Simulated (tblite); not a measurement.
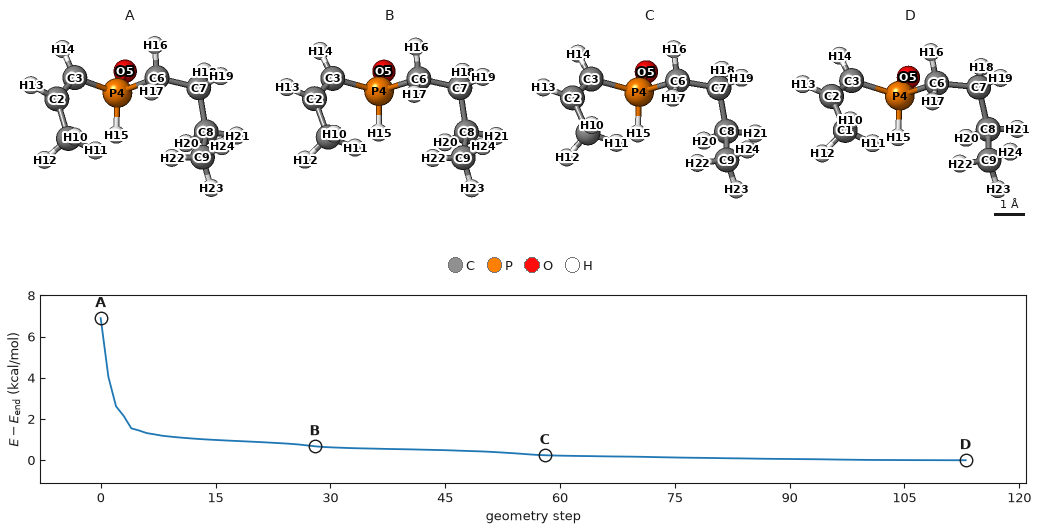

Frames of a relaxation of C₇H₁₅OP, marked on the history of the run. A ball-and-stick model, seen at a tilt.

The calculation used GFN2-xTB geometry optimisation, gas phase (tblite). 

### Describe the path.

H10 moves most after the best rigid fit: 0.57 Å. By element the largest moves are H 0.57 Å, C 0.34 Å, O 0.26 Å, P 0.15 Å. Among the contacts that change: P4–O5 1.522 → 1.465 Å, C3–P4 1.777 → 1.808 Å, C2–C3 1.346 → 1.326 Å, C6–H16 1.109 → 1.096 Å. Among the angles between lasting bonds that change: C3–P4–C6 100.1° → 106.8°, O5–P4–C6 106.7° → 113.4°, C3–P4–O5 116.7° → 112.0°. The energy falls by 6.90 kcal/mol in 113 geometry steps. From step 0 to 28: H13 moves most (0.19 Å), energy −6.22 kcal/mol. From step 28 to 58: H10 moves most (0.31 Å), energy −0.43 kcal/mol. From step 58 to 113: H12 moves most (0.25 Å), energy −0.24 kcal/mol.

| step | E − E(0), kcal/mol |
| --- | --- |
| 0 | 0.00 |
| 1 | -2.85 |
| 2 | -4.28 |
| 3 | -4.75 |
| 4 | -5.35 |
| 5 | -5.45 |
| 6 | -5.58 |
| 7 | -5.64 |
| 8 | -5.71 |
| 9 | -5.75 |
| 10 | -5.78 |
| 15 | -5.91 |
| 21 | -6.02 |
| 26 | -6.14 |
| 32 | -6.30 |
| 37 | -6.35 |
| 43 | -6.39 |
| 48 | -6.45 |
| 53 | -6.54 |
| 59 | -6.67 |
| 64 | -6.70 |
| 70 | -6.73 |
| 75 | -6.76 |
| 80 | -6.79 |
| 86 | -6.82 |
| 91 | -6.84 |
| 97 | -6.87 |
| 102 | -6.89 |
| 108 | -6.89 |
| 113 | -6.90 |

Run time: the GFN2-xTB geometry optimisation behind this (24 atoms in its input) took 1.1 s (wall time) on one thread of Arm Neoverse V1, with a peak memory of 0.18 GiB. The host was shared with other jobs, which can slow a run.
